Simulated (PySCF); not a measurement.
# C3H3N3, SMILES `c1ncncn1`: electronic structure

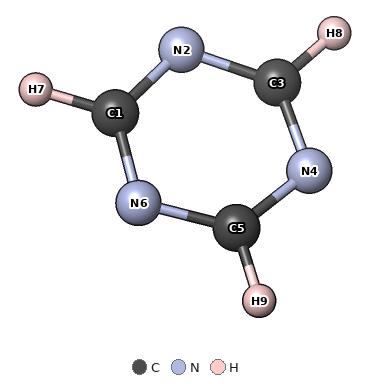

The molecule, with its atoms numbered as below. No frequency check shows the geometry to be a minimum.

Coordinates in Å:

```
C1       1.2416   -0.3351    0.0000
N2       0.3485   -1.3102    0.0000
C3      -0.9110   -0.9077    0.0000
N4      -1.3089    0.3533    0.0000
C5      -0.3306    1.2429    0.0000
N6       0.9604    0.9569    0.0000
H7       2.2873   -0.6172    0.0000
H8      -1.6783   -1.6721    0.0000
H9      -0.6091    2.2894    0.0000
```

### 1. Bonding charge

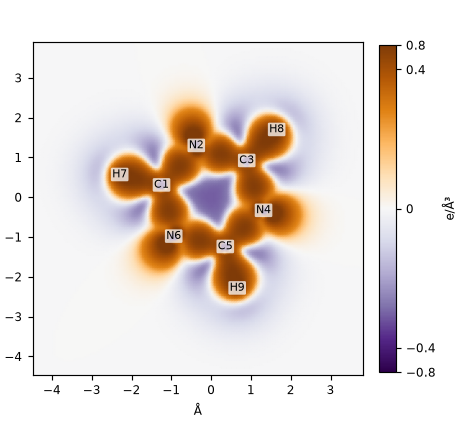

Deformation density (molecule less spherical, spin-averaged free atoms) in the molecular plane; colour scale in e/Å³, logarithmic beyond ±0.1; orange: gain, purple: loss.

PySCF calculation, B3LYP/def2-TZVP, gas phase; geometry: GFN2-xTB.

**How much density has each bond in this plane gained at its critical point, relative to the free atoms?**

C3–H8, C5–H9 and C1–H7: +0.85 e/Å³ at the bond critical point (bond length 1.08 Å, Mayer order 1.0). C1–N2, C3–N4, C5–N6, N2–C3 and 2 more like them: +0.64 e/Å³ at the bond critical point (bond length 1.32 Å, Mayer order 1.5). In all, 2.4 electrons gather in the regions of gain relative to the promolecule.

**Where do the Hirshfeld charges lie?**

The highest Hirshfeld charge is on C1, C3 and C5 (+0.11 e), the lowest on N2, N4 and N6 (−0.17 e).

### 2. Bond critical points

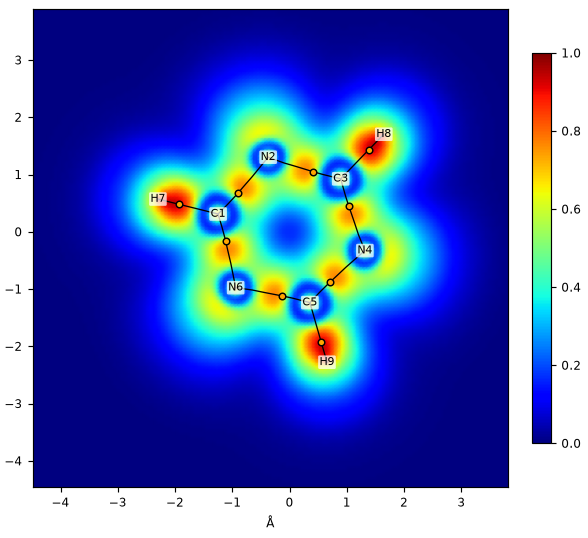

Localised orbital locator (LOL) in the molecular plane, with bond paths and bond critical points (dots).

**What values does LOL take at the bond critical points in this plane?**

C3–H8, C5–H9 and C1–H7: about 0.93; C1–N2, C3–N4, C5–N6, N2–C3 and 2 more like them: about 0.68. Values above 0.5 mark slow, localised electrons, as in shared pairs; low values at a critical point mark a polar or closed-shell contact whose critical point lies between the shells.

**Where along C3–H8 does the critical point lie?**

0.71 Å from C3 and 0.37 Å from H8.

### 3. Local ionisation energy

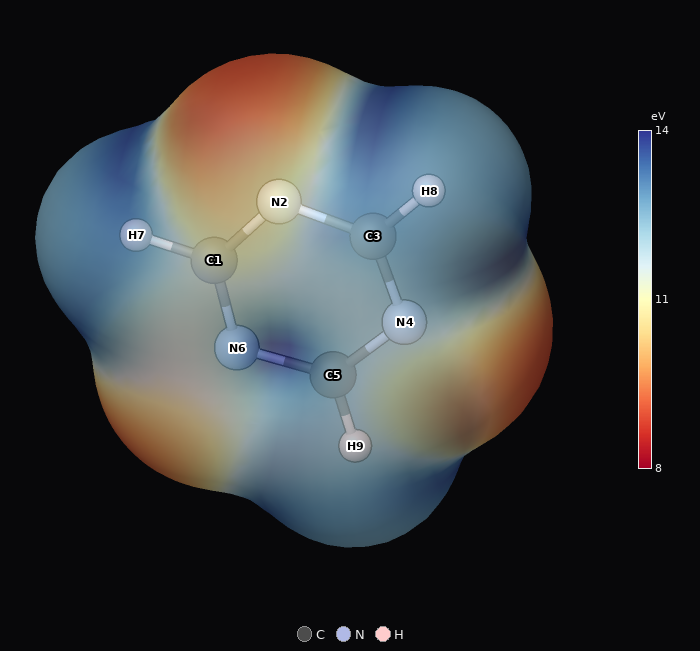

Average local ionisation energy on the surface of electron density 0.001 a.u.

**Locate the minima of the map.**

The lowest value is 9.0 eV, 2.0 Å from N6, and at like points elsewhere. Further minima include 12.5 eV, 1.3 Å from H9, and at like points elsewhere. For comparison, the highest occupied orbital lies at −7.8 eV.

**What volume does the surface enclose, and what is the dipole moment?**

About 97 Å³; the dipole moment is 0.0 D.

### 4. The π system

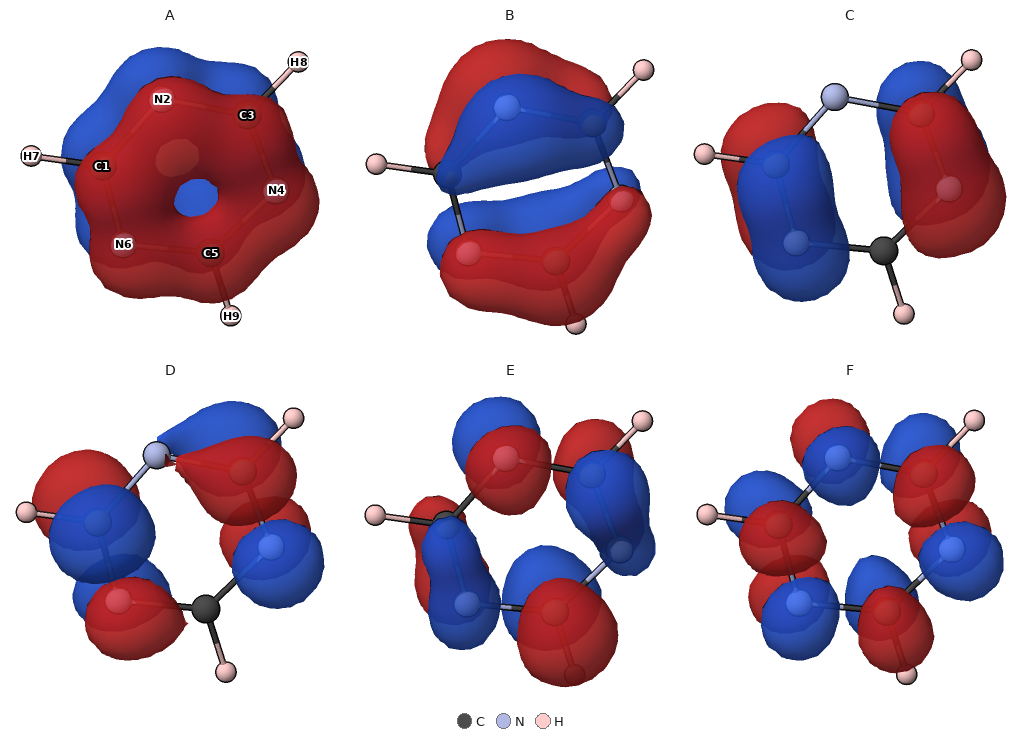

Natural orbitals of the π active space, CASSCF(6,6), singlet state, in order of falling occupation.

PySCF calculation, def2-SVPD basis, gas phase; geometry: GFN2-xTB.

**What are the natural occupation numbers?**

A 1.96, B 1.91, C 1.91, D 0.09, E 0.09, F 0.04.

**How multiconfigurational is the state?**

The leading determinant weighs 0.89; the effective number of unpaired electrons, Σ n²(2−n)², is 0.14; the most occupied of the weakly occupied orbitals holds 0.09 e, as in an ordinary closed-shell π system. The active space lowers the energy by 2.12 eV against Hartree–Fock.

**Where does the lowest triplet lie relative to the singlet, at this geometry and within this active space?**

5.32 eV above it by strongly contracted NEVPT2 (+4.54 eV by CASSCF); a small basis tends to put such gaps a few tenths of an eV too high. This is a vertical energy for π states alone; a state that uses lone pairs or σ orbitals may lie lower.

### 5. Stretching a bond

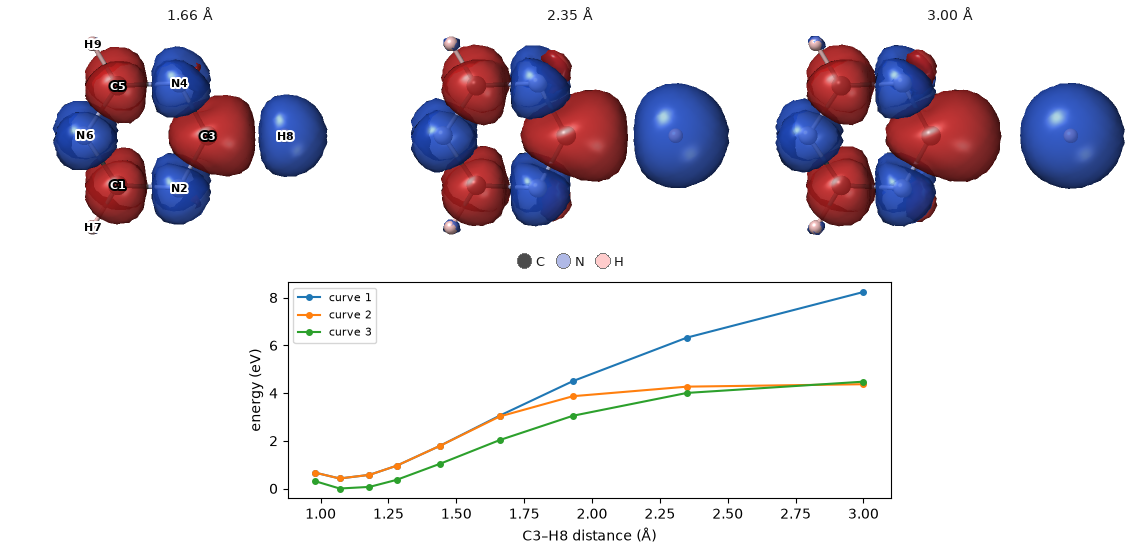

Rigid stretch of the C3–H8 bond. Broken-symmetry UHF spin density at ±0.03 e/Å³ (blue: α, red: β). Below: energies along the scan, from the lowest point of the three curves.

Computed with PySCF, cc-pVDZ basis, geometry: GFN2-xTB.

UHF's ⟨S²⟩ passes 1 along the scan (up to 1.35), so it also polarises electrons outside the stretched bond; its energy lowering isn't due to that bond alone.

**How does the broken-symmetry solution share the spin, and how far is it from a pure singlet?**

At 3.00 Å excess α spin lies mostly on H8 and excess β on C3; the two could be swapped at no cost. ⟨S²⟩ is 0.38 at 1.66 Å, 1.26 at 2.35 Å and 1.35 at 3.00 Å, against 0 for a pure singlet and 1 for an equal mix of singlet and triplet.

**Which curve is which method?**

Curve 1 is RHF. Curve 2 is UHF. Curve 3 is CASSCF(2,2). RHF rises too steeply because it keeps both electrons in one orbital and so mixes in ionic fragments.

**How much energy does the stretch cost?**

By CASSCF, 4.5 eV from the lowest point of the scan (1.07 Å) to 3.00 Å; RHF gives 7.8 eV from its own lowest point. The fragments aren't relaxed and dynamic correlation is missing, so this isn't a bond dissociation energy.

Run times: 3 timed runs behind this (inputs of 9 atoms) took 11 s to 2.8 min of wall time each, on one thread of Intel Xeon 6975P-C (Granite Rapids). The hosts were shared, so the times are rough.
